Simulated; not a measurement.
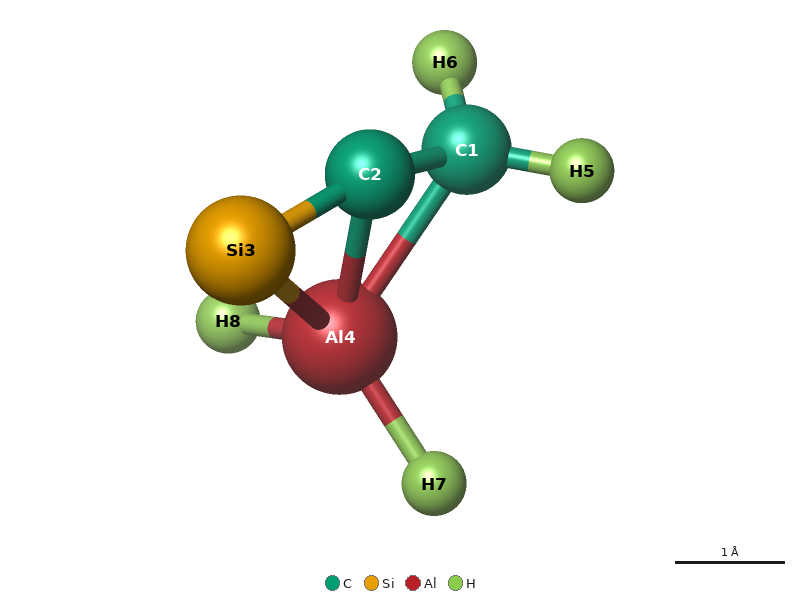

The species has charge −1 and is a spin singlet. The geometry was computed by an optimisation with PBE0-D4/def2-TZVPD. No frequency run is at hand to confirm it as a minimum.

### Which bond is the longest?

Si3–Al4, 2.606 Å.

### What is the dihedral angle Si3–C2–Al4–C1?

180° in size, that is anti.

Time and hardware: the PBE0-D4/def2-TZVPD run behind this (8 atoms in its input) took 34 s of wall time on 2 threads of Arm Neoverse V2. The host was shared, so the time is rough. The program was a development build.
